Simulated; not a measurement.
# HRu28O (slab): what the fields show

Input file:

```
crystal:
  lattice:
    - [5.412, 0.0, 0.0]
    - [2.706, 4.6869294853, 0.0]
    - [0.0, 0.0, 30.246]
  atoms:
    - { symbol: Ru, position: [0.0, 0.0, 0.287641341] }
    - { symbol: Ru, position: [0.1666666667, 0.1666666667, 0.3584275607] }
    - { symbol: Ru, position: [0.0, 0.0, 0.4292137803] }
    - { symbol: Ru, position: [0.1666666667, 0.1666666667, 0.5] }
    - { symbol: Ru, position: [0.0, 0.0, 0.5707862197] }
    - { symbol: Ru, position: [0.1666666667, 0.1666666667, 0.6415724393] }
    - { symbol: Ru, position: [0.0, 0.0, 0.712358659] }
    - { symbol: Ru, position: [0.0, 0.5, 0.287641341] }
    - { symbol: Ru, position: [0.1666666667, 0.6666666667, 0.3584275607] }
    - { symbol: Ru, position: [0.0, 0.5, 0.4292137803] }
    - { symbol: Ru, position: [0.1666666667, 0.6666666667, 0.5] }
    - { symbol: Ru, position: [0.0, 0.5, 0.5707862197] }
    - { symbol: Ru, position: [0.1666666667, 0.6666666667, 0.6415724393] }
    - { symbol: Ru, position: [0.0, 0.5, 0.712358659] }
    - { symbol: Ru, position: [0.5, 0.0, 0.287641341] }
    - { symbol: Ru, position: [0.6666666667, 0.1666666667, 0.3584275607] }
    - { symbol: Ru, position: [0.5, 0.0, 0.4292137803] }
    - { symbol: Ru, position: [0.6666666667, 0.1666666667, 0.5] }
    - { symbol: Ru, position: [0.5, 0.0, 0.5707862197] }
    - { symbol: Ru, position: [0.6666666667, 0.1666666667, 0.6415724393] }
    - { symbol: Ru, position: [0.5, 0.0, 0.712358659] }
    - { symbol: Ru, position: [0.5, 0.5, 0.287641341] }
    - { symbol: Ru, position: [0.6666666667, 0.6666666667, 0.3584275607] }
    - { symbol: Ru, position: [0.5, 0.5, 0.4292137803] }
    - { symbol: Ru, position: [0.6666666667, 0.6666666667, 0.5] }
    - { symbol: Ru, position: [0.5, 0.5, 0.5707862197] }
    - { symbol: Ru, position: [0.6666666667, 0.6666666667, 0.6415724393] }
    - { symbol: Ru, position: [0.5, 0.5, 0.712358659] }
    - { symbol: O, position: [0.1666666667, 0.1666666667, 0.7520333267] }
    - { symbol: H, position: [0.8333333333, 0.8333333333, 0.7470739933] }
scf:
  occupations: { method: gaussian, width: 0.1 }
output:
  forces: true
  stress: false
  efg: {}
  write_density: true
  write_potential: true
  elf: true
  volumetric_format: npy
hamiltonian:
  xc: lda
efield:
  axis: 3
  dipole_correction: true
kpoints:
  mp_grid: { grid: [8, 8, 1] }
relax:
  f_tol: 0.01
```

Command:

```sh
dft run input.yaml --threads 8 --pin off --max-ram 20480MiB --backend cpu --events-out ev --progress --plain --runs-dir out
```

The fields are those of the relaxed geometry.

Computed without spin polarisation.

These are results of DFT LDA, scalar-relativistic, plane waves, PAW, not measurements.

Core electrons are frozen (PAW), and the valence fields are smoothed inside the atomic spheres.

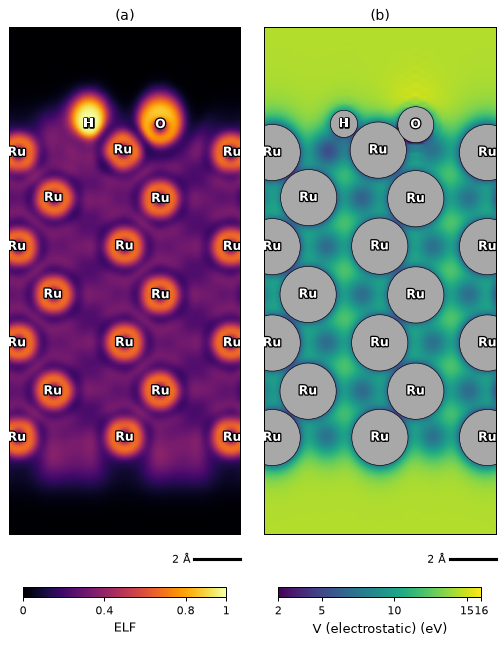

Figure 1. (a) ELF; (b) electrostatic potential energy of an electron on the (11̄0) plane of the calculation cell, a cut from vacuum to vacuum. Grey discs cover the atomic cores in the potential map.

**What do the fields say about this system?**

The plane passes through Ru, O and H nuclei.
Ru–H (1.88 Å): the ELF climbs to about 1 towards the hydrogen.
Ru–O (1.97 Å): the ELF peaks at about 0.80 in the valence shell of O, 0.6 Å from its nucleus, and drops to about 0.25 between the two atoms; no shared electron pair shows on this line.
Ru–Ru (2.53 Å): the ELF is about 0.35 at the midpoint.
Ru–Ru (2.61 Å): the ELF is about 0.35 at the midpoint.
Ru–Ru (2.62 Å): the ELF is about 0.35 at the midpoint.
The features right at Ru lie inside the PAW spheres, where the map follows smoothed inner orbitals and isn't to be read closely.

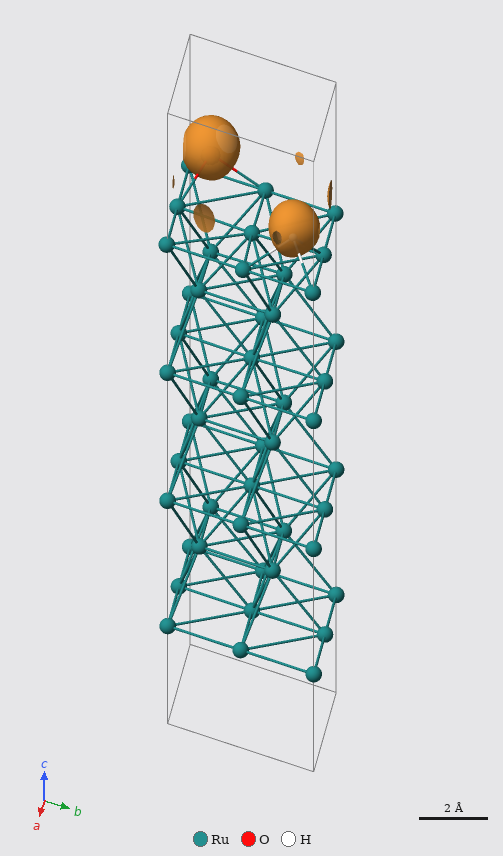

Figure 2. Isosurface of the electron localisation function at 0.6 (orange), seen at an oblique angle. Only the valence region is drawn (cores and ρ < 0.01 e/Å³ removed). Sticks mark near contacts.

**Describe the localisation domains.**

The ELF exceeds this value in one region around a hydrogen nucleus and one region wrapped around O (its valence shell), counted in one cell of 30 atoms. Counts are for one cell; the picture repeats the cell along the surface.

**Does the calculation give a band gap?**

It is gapless in this calculation (a metal or semimetal).

Cost: the LDA relaxation behind this (30 atoms in its input) took 4.3 min (wall time) on 8 threads of Arm Neoverse V2, with a peak memory of 8.3 GiB. The host was shared, so the time is rough. The program was a development build.
